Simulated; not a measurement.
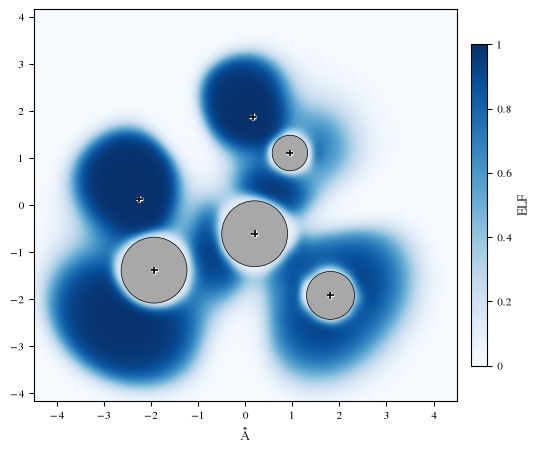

The electron localisation function on a plane through atoms (crosses mark nuclei in the plane; grey discs cover the cores).

All numbers below come from isolated molecule in a Gaussian basis; Kohn-Sham density functional theory, functional PBE0.

Candidates:
A. GeH6OSn
B. AlH7NSi2 (charge +1)
C. CH4ClSi2 (doublet)

Which candidate gave the map?

Candidate C: CH4ClSi2 on the plane of atoms C1, Si3 and Si4, which holds C, Cl, Si and H. C–Si (1.87 Å): the ELF peaks at about 0.95 between the atoms: localised, covalent bonding. Si–Cl (2.07 Å): the ELF peaks at about 0.85 between the atoms; a shared but strongly polarised pair.

Run times: 3 timed runs behind this (inputs of 8 to 11 atoms) took 4.2 to 6.9 s of wall time each, on 2 threads of Intel Xeon 6975P-C (Granite Rapids). The hosts were shared, and the program was a development build.
